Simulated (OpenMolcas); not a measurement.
**Multiconfigurational calculation for Ag²⁺ complex**

- system: Ag²⁺ with 6 ligands (F; octahedron, 2.215 Å), embedded in KCdF3 by model potentials and point charges, whose field is part of the energies.
- method: state-averaged SS-CASPT2, IPEA shift 0.25, sigma2 shift 0.3 hartree, closed shells 4s 4p of the metal and the valence shells of the ligands correlated, active space 9 electrons in the shell 4d, basis ANO-RCC-VTZP on the metal and ANO-RCC-VDZP on the ligands, DKH2 scalar Hamiltonian, spin-orbit coupling by RASSI with atomic mean-field integrals (OpenMolcas)

### Input
```
&GATEWAY
Basis set
Ag.ANO-RCC-VTZP.
Ag1 0.0 0.0 0.0 Angstrom
End of basis
Basis set
F.ANO-RCC-VDZP.
L1 2.215000 0.000000 0.000000 Angstrom
L2 0.000000 2.215000 0.000000 Angstrom
L3 0.000000 0.000000 2.215000 Angstrom
End of basis
Basis set
Cd.EMB-AIMP.Lopez-Moraza.11s7p.1s1p.ECP.KCdF3.
PseudoCharge
* 3 symmetry-unique lattice sites within 7.6 angstrom
End of basis
Basis set
K.EMB-AIMP.Lopez-Moraza.0s.0s.ECP.KCdF3.
PseudoCharge
* 16 symmetry-unique lattice sites within 7.6 angstrom
End of basis
Basis set
Cd.EMB-AIMP.Lopez-Moraza.0s.0s.ECP.KCdF3.
PseudoCharge
* 10 symmetry-unique lattice sites within 7.6 angstrom
End of basis
Basis set
F.EMB-AIMP.Lopez-Moraza.0s.0s.ECP.KCdF3.
PseudoCharge
* 27 symmetry-unique lattice sites within 7.6 angstrom
End of basis
Symmetry
XYZ
AngMom=0.0 0.0 0.0
AMFI
RICD
XField
1533 Angstrom 0
* Evjen-weighted lattice charges
&SEWARD
&RASSCF
FileOrb=start.orb
Symmetry=1
Spin=2
nActEl=9 0 0
Inactive=24 24
Ras2=5 0
CIRoot=5 5 1
SDav=5
CIMx=300
Iter=150 100
PrWF=0.3
OrbListing=Nothing
MaxOrb=1
LevShft=1.0
>>> COPY $Project.JobIph JOB001
&RASSI
NrOfJobIphs=1 5
1 2 3 4 5
IphNames
JOB001
EJob
SpinOrbit
DIPRint=1.0
SOCoupling=1000.0
Subsets=2
Property=9
'ANGMOM' 1 'ANGMOM' 2 'ANGMOM' 3 'MLTPL  1' 1 'MLTPL  1' 2 'MLTPL  1' 3
'AMFI' 1 'AMFI' 2 'AMFI' 3
SOProperty=3
'ANGMOM' 1 'ANGMOM' 2 'ANGMOM' 3
>>> COPY JOB001 $Project.JobIph
&CASPT2
Multistate=5 1 2 3 4 5
NoMult
Frozen=11 9
IPEA=0.25
Sig2=0.3
MaxIter=60
WThr=0.0 0.3 0.05
PrWF=0.5
NoMix
```

The file start.orb holds starting orbitals from an earlier step. A driver script formed the levels outside the program, from RASSI's spin-orbit matrix and the CASPT2 energies (for multi-state variants, the effective Hamiltonian), averaged over the components of each term or state. The log and the time are those of the CASPT2 step.

Run as:
```bash
OMP_NUM_THREADS=1 MOLCAS_MEM=2457 MOLCAS_PROJECT=a pymolcas a.inp > a.log  # once for each step of the input, in one work folder
```

### The program's output (extracts)
```
--- CASPT2 ---
Orbital specifications:
      -----------------------

      Symmetry species                           1   2
                                                ag  au
      Frozen orbitals                           11   9
      Inactive orbitals                         13  15
      Active orbitals                            5   0
      Secondary orbitals                        61  62
      Deleted orbitals                           0   0
      Number of basis functions                 90  86
Type of calculation                        SS-CASPT2
      Fock operator                              state-specific
      IPEA shift                                 0.25
      Real shift                                 0.00
      Imaginary shift                            0.00
      Sigma^2 regularizer                        0.30
      The input orbitals will be transformed to quasi-canonical
Reference energy:       -5910.9272807997
      E2 (Non-variational):      -1.7748675928
      Shift correction:          -0.0000028746
      E2 (Variational):          -1.7748704673
      Total energy:           -5912.7021512670
      Residual norm:              0.0000006951
      Reference weight:           0.72637
      Contributions to the CASPT2 correlation energy
      Active & Virtual Only:         -0.2250326284
      One Inactive Excited:          -0.2754305210
      Two Inactive Excited:          -1.2744044434
Reference energy:       -5910.9272807995
      E2 (Non-variational):      -1.7748804964
      Shift correction:          -0.0000032146
      E2 (Variational):          -1.7748837110
      Total energy:           -5912.7021645105
      Residual norm:              0.0000006962
      Reference weight:           0.72636
      Contributions to the CASPT2 correlation energy
      Active & Virtual Only:         -0.2250455564
      One Inactive Excited:          -0.2754299498
      Two Inactive Excited:          -1.2744049902
::    CASPT2 Root  1     Total energy:  -5912.70215127
::    CASPT2 Root  2     Total energy:  -5912.70216451
::    CASPT2 Root  3     Total energy:  -5912.64612180
::    CASPT2 Root  4     Total energy:  -5912.64612180
::    CASPT2 Root  5     Total energy:  -5912.64612180
```

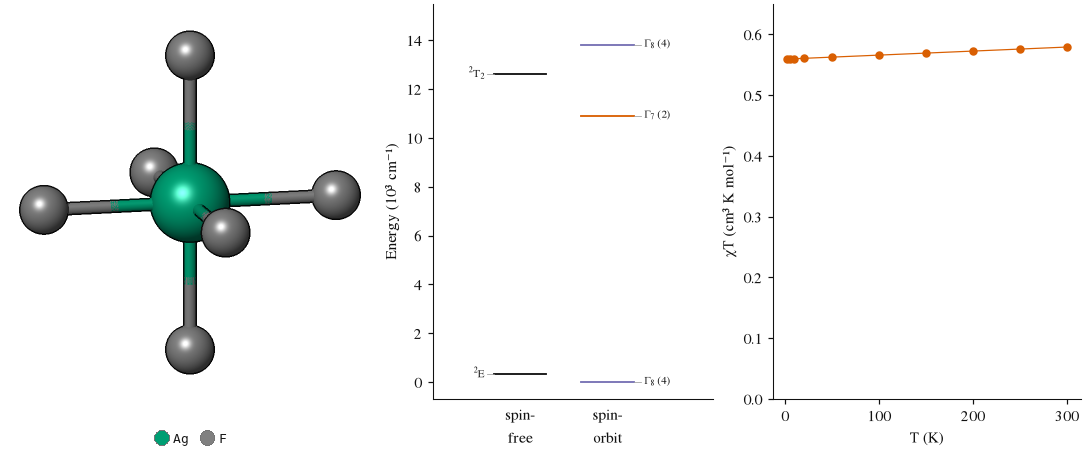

Ag²⁺ (4d⁹) as a dopant in KCdF₃, a cluster with its 6 nearest F⁻ at 2.215 Å (octahedron) embedded in model potentials and point charges; the geometry was set, not optimised, and its levels and susceptibility. Labels give the representation in O, Td, D4 or D3 as the site allows (double group for half-integer spin) where it could be assigned and, in brackets, the degeneracy; spin-free states, where drawn, share the zero of the spin-orbit levels. Powder susceptibility by Van Vleck's formula. The ground level is Γ₈, 4-fold degenerate, 100 % from states of spin multiplicity 2. The next level lies at 10,900 cm⁻¹ (Γ₇). The lowest spin-free state is ²E, from the free-ion D term; of the same spin there follows at 12,300 cm⁻¹ (²T₂) above it. A ligand-field fit to the spin-free states gives |10Dq| = 12,300 cm⁻¹. χT is 0.560 cm³ K mol⁻¹ at 2 K and 0.579 at 300 K, an effective moment of 2.15 μB.

### Results in brief

| quantity | value |
| --- | --- |
| outcome | converged |
| energy of the lowest spin-free term | −5912.70216 hartree |
| energy of the lowest spin-orbit level | −5912.70366 hartree |
| CASPT2 correlation energy | −1.7749 hartree |
| largest spread among components of a term | 2.9 cm⁻¹ |
| lowest reference weight | 0.726 |
| hardware | 1 thread of Arm Neoverse V2, 112 GiB of memory available, shared host |
| wall time | 28 s |
| peak memory | 0.4 GiB |

### Notes

Limits: orbital doublet at a regular site, Jahn-Teller distortion not allowed for; the geometry is set by hand, with no relaxation.
